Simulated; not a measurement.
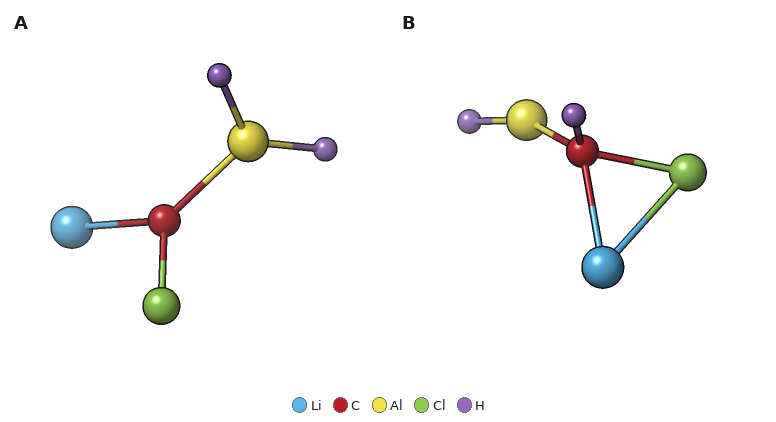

2 stationary structures of one formula. State: charge +1, singlet. Geometries: PBE-D4/def2-SVP. Electronic energies: PBE-D4/def2-SVP, without zero-point energy. No frequency run is at hand to confirm each as a minimum.

### Rank them by energy, lowest first.

B is lowest (C1); A lies 40.5 kcal/mol above it (Cs).

Run times: of two timed runs behind this (inputs of 6 atoms), the shorter needed 4.4 s of wall time and the longer 25 s, on 2 threads of Intel Xeon 6975P-C. The hosts were shared with other jobs. The program was a development build.
